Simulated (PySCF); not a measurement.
# C6H5NOS: a tour of settings

Aim: see how C6H5NOS (`C#Cc1cc(OC)sn1`) answers to the choice of functional, basis, grid and SCF options.

Computed with PySCF 2.14.0, with density-fitted response routines of our own, on a single molecule in the gas phase. Atoms are numbered from 0 throughout.

### Step 1. The starting structure

14 atoms, charge 0, multiplicity 1; geometry from: GFN2-xTB.

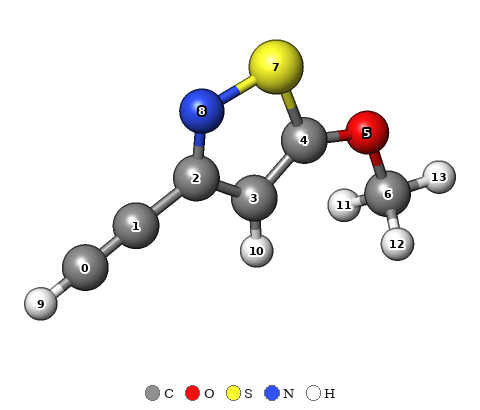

The starting geometry (carbon grey, oxygen red, sulfur yellow, nitrogen blue, hydrogen white), atoms numbered; sticks join atoms by distance.

### Step 2. Nuclear shieldings: PBE0/pcSseg-1

What the job is given:

```
{"job": {"kind": "nmr", "xc": "PBE0", "basis": "pcSseg-1"}, "charge": 0, "multiplicity": 1}
C      3.669096     0.919080     0.359283
C      2.668250     0.262114     0.449682
C      1.471344    -0.479036     0.544082
C      0.187225     0.078947     0.302156
C     -0.768839    -0.882734     0.470459
O     -2.105813    -0.849229     0.355821
C     -2.673628     0.391900    -0.009720
S     -0.008367    -2.383099     0.911091
N      1.493694    -1.751663     0.868589
H      4.549073     1.485316     0.285557
H      0.023369     1.103752     0.028312
H     -2.309682     0.717791    -0.988487
H     -2.448758     1.161507     0.734555
H     -3.747641     0.224881    -0.053520
```

With the program's defaults for keys left out, this is: GIAO PBE0/pcSseg-1 NMR shielding, non-relativistic, gas phase.

On the command line:

```console
> OMP_NUM_THREADS=1 python probes_run.py task.json out
```

This one command runs all jobs of the session in turn.

The log of the run:

```text
coarse grid: 13392 points
cycle   1  E = -758.9521565344  dE =  1.811e+00  |g| = 5.852e-01  |ddm| = 4.034e+00
cycle   2  E = -758.8983699504  dE =  5.379e-02  |g| = 7.916e-01  |ddm| = 1.446e+00
cycle   3  E = -759.0192794208  dE = -1.209e-01  |g| = 1.458e-01  |ddm| = 8.454e-01
cycle   4  E = -759.0228633154  dE = -3.584e-03  |g| = 7.380e-02  |ddm| = 1.848e-01
cycle   5  E = -759.0241100307  dE = -1.247e-03  |g| = 2.109e-02  |ddm| = 9.437e-02
cycle   6  E = -759.0242000020  dE = -8.997e-05  |g| = 6.545e-03  |ddm| = 2.094e-02
cycle   7  E = -759.0242076371  dE = -7.635e-06  |g| = 3.426e-03  |ddm| = 8.566e-03
cycle   8  E = -759.0242104349  dE = -2.798e-06  |g| = 7.280e-04  |ddm| = 3.207e-03
final grid: 128056 points
cycle   9  E = -759.0910024944  dE = -2.859e-05  |g| = 1.217e-02  |ddm| = 6.126e-02
cycle  10  E = -759.0909611863  dE =  4.131e-05  |g| = 1.876e-02  |ddm| = 2.655e-02
cycle  11  E = -759.0910309643  dE = -6.978e-05  |g| = 2.296e-03  |ddm| = 1.862e-02
cycle  12  E = -759.0910321886  dE = -1.224e-06  |g| = 6.427e-04  |ddm| = 2.635e-03
cycle  13  E = -759.0910322811  dE = -9.247e-08  |g| = 2.413e-04  |ddm| = 7.422e-04
cycle  14  E = -759.0910322941  dE = -1.301e-08  |g| = 6.665e-05  |ddm| = 2.263e-04
cycle  15  E = -759.0910322950  dE = -9.384e-10  |g| = 2.321e-05  |ddm| = 7.690e-05
converged SCF energy = -759.0910322950

GIAO shielding tensors (ppm)
atom      isotropic    diamagn.    paramagn.     s11        s22        s33       span
  0 C      101.200     259.400    -158.199     35.598     49.957    218.045    182.447
  1 C      103.310     245.154    -141.843      3.922      9.260    296.749    292.827
  2 C       36.558     256.117    -219.559    -42.560     37.746    114.488    157.048
  3 C       78.882     258.544    -179.662     16.249     64.884    155.514    139.265
  4 C      -10.764     257.562    -268.326    -73.870    -23.371     64.950    138.820
  5 O      225.387     394.152    -168.765    112.626    241.073    322.462    209.836
  6 C      126.690     246.643    -119.953     98.537     99.796    181.737     83.200
  7 S      152.605    1055.429    -902.824      0.647    227.443    229.725    229.078
  8 N      -52.930     322.448    -375.379   -309.170    -66.848    217.228    526.398
  9 H       29.060      33.659      -4.599     24.569     25.223     37.387     12.818
 10 H       25.271      34.076      -8.805     22.033     24.654     29.125      7.092
 11 H       27.872      30.458      -2.587     24.671     25.601     33.344      8.672
 12 H       27.865      29.755      -1.890     24.657     25.598     33.340      8.683
 13 H       27.330      27.320       0.010     22.939     25.728     33.322     10.383
```

Run time: 42 s. Hardware: 1 thread of Arm Neoverse N1, shared host; peak memory 0.82 GiB.

The references, computed at this level on geometries of the same kind, shield at (ppm): ¹H TMS 31.72, ¹³C TMS 186.9, ¹⁵N NH3 267.7, ¹⁷O H2O 336.1, ³³S CS2 504. Their shielding less the atom's gives the shift. The references are single molecules in the gas phase, so shifts against H2O, NH3, PH3, H3PO4 or CFCl3 are not on the usual liquid scales and can be off by tens of ppm. Atoms listed in one row are averaged.

```
        atoms                                          environment  σ (ppm)  δ (ppm)  δ scaled to CDCl3
           C4                       aromatic carbon bearing oxygen    -10.8    197.7              186.6
           C2  substituted aromatic carbon next to a ring nitrogen     36.6    150.4              144.8
           C3                                          aromatic CH     78.9    108.0              103.5
           C0                               terminal alkyne carbon    101.2     85.7               81.8
           C1                                        alkyne carbon    103.3     83.6               79.7
           C6                            methyl carbon bonded to O    126.7     60.2               56.9
          H10                           hydrogen on an aromatic CH    25.27     6.45               6.18
H11, H12, H13              hydrogen on a methyl carbon bonded to O    27.69     4.03               3.90
           H9                 hydrogen on a terminal alkyne carbon    29.06     2.66               2.61
           O5                                         ether oxygen    225.4    110.7                  –
           S7                                 aromatic ring sulfur      153      351                  –
           N8                   pyridine-type nitrogen of an azole    -52.9    320.7                  –
```

The scaled column applies a straight-line fit of computed shieldings to shifts measured in CDCl3, with any fitted terms for Cl, Br or S neighbours (root-mean-square error 0.16 ppm for H, 1.9 ppm for C).

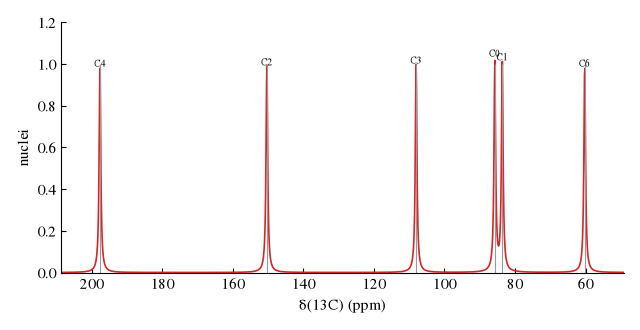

¹³C lines at the computed shifts, without couplings. Lines are broadened to a width of 0.55 ppm (Lorentzian).

Charges from the same density, by scheme (e):

```
atoms  Mulliken    IAO  Hirshfeld  ESP fit
   C0     -0.36  -0.21      -0.09    -0.27
   C1      0.49  -0.02      -0.04    -0.22
   C2     -0.01   0.10       0.04     0.54
   C3     -0.13  -0.29      -0.11    -0.39
   C4      0.04   0.06       0.05     0.13
   O5     -0.46  -0.31      -0.11    -0.19
   C6     -0.04  -0.21      -0.02    -0.15
   S7      0.43   0.50       0.16     0.16
   N8     -0.49  -0.46      -0.20    -0.42
```

IAO charges:

C0 -0.21; C1 -0.02; C2 0.10; C3 -0.29; C4 0.06; O5 -0.31; C6 -0.21; S7 0.50; N8 -0.46; H9 0.21; H10 0.17; H11 0.14; H12 0.14; H13 0.17

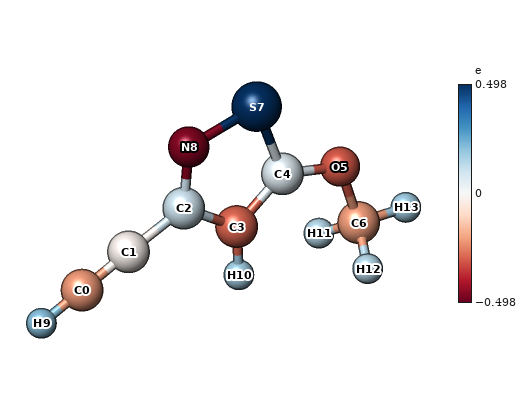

IAO charges, as colours on the atoms.

Mayer bond orders: C0–C1 2.32, C1–C2 0.96, C2–C3 1.19, C3–C4 1.51, C4–O5 1.05, O5–C6 0.89, C4–S7 1.15, S7–N8 1.16, N8–C2 1.64.

Ring of atoms C2, C3, C4, S7, N8: NICS(0) -12.2, NICS(1) -10.3, NICS(1)zz -22.8 ppm (means of both faces).

### Step 3. TDDFT and polarisability: PBE0/def2-SVPD

Same as in step 2 but for these lines:

```diff
@@ -1,2 +1,2 @@
-{"job": {"kind": "nmr", "xc": "PBE0", "basis": "pcSseg-1"}, "charge": 0, "multiplicity": 1}
+{"job": {"kind": "uv", "xc": "PBE0", "basis": "def2-SVPD", "nstates": 6, "ntriplets": 2}, "charge": 0, "multiplicity": 1}
 C      3.669096     0.919080     0.359283
```

Method: TDDFT PBE0/def2-SVPD, vertical, gas phase, core orbitals frozen in the response.

The log of the run:

```text
coarse grid: 13392 points
cycle   1  E = -758.6244556228  dE =  1.732e+00  |g| = 5.529e-01  |ddm| = 1.488e+01
cycle   2  E = -758.5694283090  dE =  5.503e-02  |g| = 7.626e-01  |ddm| = 3.055e+00
cycle   3  E = -758.6877734902  dE = -1.183e-01  |g| = 1.439e-01  |ddm| = 1.975e+00
cycle   4  E = -758.6913706148  dE = -3.597e-03  |g| = 7.449e-02  |ddm| = 4.616e-01
cycle   5  E = -758.6926695756  dE = -1.299e-03  |g| = 2.092e-02  |ddm| = 1.985e-01
cycle   6  E = -758.6927628260  dE = -9.325e-05  |g| = 6.621e-03  |ddm| = 6.336e-02
cycle   7  E = -758.6927712075  dE = -8.381e-06  |g| = 3.372e-03  |ddm| = 1.675e-02
cycle   8  E = -758.6927740026  dE = -2.795e-06  |g| = 6.612e-04  |ddm| = 7.137e-03
final grid: 128056 points
cycle   9  E = -758.7855400319  dE = -2.986e-05  |g| = 1.144e-02  |ddm| = 2.854e-01
cycle  10  E = -758.7854981408  dE =  4.189e-05  |g| = 1.789e-02  |ddm| = 6.001e-02
cycle  11  E = -758.7855673754  dE = -6.923e-05  |g| = 2.421e-03  |ddm| = 3.733e-02
cycle  12  E = -758.7855688061  dE = -1.431e-06  |g| = 6.632e-04  |ddm| = 6.055e-03
cycle  13  E = -758.7855689105  dE = -1.044e-07  |g| = 2.172e-04  |ddm| = 1.826e-03
cycle  14  E = -758.7855689211  dE = -1.060e-08  |g| = 6.511e-05  |ddm| = 4.857e-04
cycle  15  E = -758.7855689220  dE = -9.086e-10  |g| = 2.403e-05  |ddm| = 1.636e-04
converged SCF energy = -758.7855689220

Static polarisability (au): isotropic 101.035, principal 60.662 98.128 144.315

Singlet excitations
state   eV       nm        f      main configurations
  1   5.1277    241.8   0.11954   H->L 0.88
  2   5.3067    233.6   0.00137   H->L+1 0.90
  3   5.3135    233.3   0.21200   H-1->L 0.85
  4   5.4318    228.3   0.00119   H-2->L 0.87
  5   5.6062    221.2   0.00051   H-3->L 0.84
  6   5.9421    208.7   0.00010   H-1->L+1 0.95

Triplet excitations (Tamm-Dancoff, eV): 3.3863 4.2780
```

Wall time 67 s (1 thread of Arm Neoverse N1, shared host); peak memory 0.92 GiB.

The orbitals next to the gap, with their largest atomic shares:

```
orbital     eV                      atoms
 HOMO−3  -8.50   N8 53 %, C1 12 %, C0 9 %
 HOMO−2  -8.33  C0 34 %, C1 32 %, N8 13 %
 HOMO−1  -7.49  C3 31 %, C4 14 %, S7 11 %
   HOMO  -6.94  S7 23 %, N8 20 %, C0 12 %
   LUMO  -1.25  N8 22 %, S7 18 %, C2 16 %
 LUMO+1  -0.15   S7 50 %, N8 10 %, C4 9 %
 LUMO+2   0.44  C3 25 %, C4 24 %, S7 10 %
```

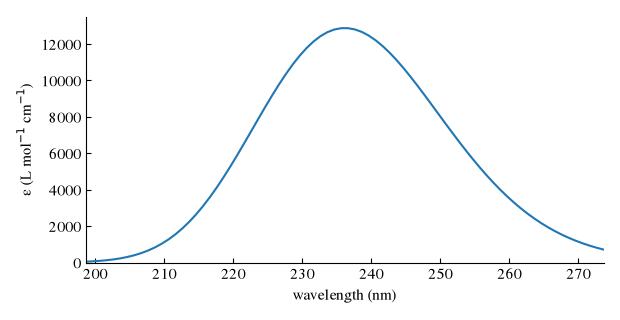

Absorption spectrum: each of the 6 states is a Gaussian band of 0.4 eV half-width at 1/e. Beyond the last state computed it falls off for lack of states.

Further results of this job:

```
           property  computed
  dipole moment (D)      3.95
polarisability (Å³)     14.97
 HOMO–LUMO gap (eV)      5.68
      −ε(HOMO) (eV)      6.94
```

### Step 4. NMR shieldings: WP04/def2-SVP

Same as in step 3 but for these lines:

```diff
@@ -1,2 +1,2 @@
-{"job": {"kind": "uv", "xc": "PBE0", "basis": "def2-SVPD", "nstates": 6, "ntriplets": 2}, "charge": 0, "multiplicity": 1}
+{"job": {"kind": "nmr", "xc": "WP04", "basis": "def2-SVP", "pop": false, "grid": 3, "scf": {"conv": 1e-06}}, "charge": 0, "multiplicity": 1}
 C      3.669096     0.919080     0.359283
```

Method: GIAO WP04/def2-SVP NMR shielding, non-relativistic, gas phase.

The log of the run:

```text
final grid: 180616 points
cycle   1  E = -771.1909852368  dE =  1.601e+00  |g| = 8.558e-01  |ddm| = 4.903e+00
cycle   2  E = -770.9314702227  dE =  2.595e-01  |g| = 1.398e+00  |ddm| = 2.217e+00
cycle   3  E = -771.3309862389  dE = -3.995e-01  |g| = 2.858e-01  |ddm| = 1.509e+00
cycle   4  E = -771.3469100852  dE = -1.592e-02  |g| = 1.352e-01  |ddm| = 4.096e-01
cycle   5  E = -771.3513233359  dE = -4.413e-03  |g| = 4.266e-02  |ddm| = 1.869e-01
cycle   6  E = -771.3516741896  dE = -3.509e-04  |g| = 1.892e-02  |ddm| = 4.938e-02
cycle   7  E = -771.3517619640  dE = -8.777e-05  |g| = 6.655e-03  |ddm| = 2.582e-02
cycle   8  E = -771.3517721514  dE = -1.019e-05  |g| = 1.907e-03  |ddm| = 6.707e-03
cycle   9  E = -771.3517730121  dE = -8.607e-07  |g| = 5.373e-04  |ddm| = 2.227e-03
converged SCF energy = -771.3517730121

GIAO shielding tensors (ppm)
atom      isotropic    diamagn.    paramagn.     s11        s22        s33       span
  0 C      115.038     264.013    -148.975     57.072     68.933    219.110    162.038
  1 C      115.856     242.829    -126.972     27.481     29.068    291.021    263.540
  2 C       45.807     266.006    -220.199    -24.856     42.115    120.162    145.019
  3 C       84.531     259.980    -175.449     28.370     69.765    155.456    127.086
  4 C       -1.351     260.752    -262.103    -66.739     -9.715     72.402    139.141
  5 O      224.959     393.237    -168.278    131.247    231.630    311.998    180.750
  6 C      129.653     244.797    -115.145    104.221    105.907    178.830     74.609
  7 S      213.013    1057.918    -844.905     78.480    277.659    282.901    204.421
  8 N      -42.016     315.305    -357.321   -276.626    -62.828    213.407    490.033
  9 H       29.738      36.116      -6.378     25.549     26.253     37.412     11.864
 10 H       26.030      38.042     -12.011     22.905     25.211     29.975      7.071
 11 H       28.396      32.128      -3.732     25.323     26.366     33.500      8.177
 12 H       28.389      30.901      -2.512     25.308     26.364     33.496      8.188
 13 H       28.054      26.464       1.590     24.044     26.552     33.568      9.525
```

Run time: 35 s. Hardware: 1 thread of Arm Neoverse N1, shared host; peak memory 0.72 GiB.

This run: δ C4 187.7, C2 140.6, C3 101.8, C0 71.3, H10 6.00, H11 3.75 ppm (means over like atoms).

(Part 1 of 2 ends here.)
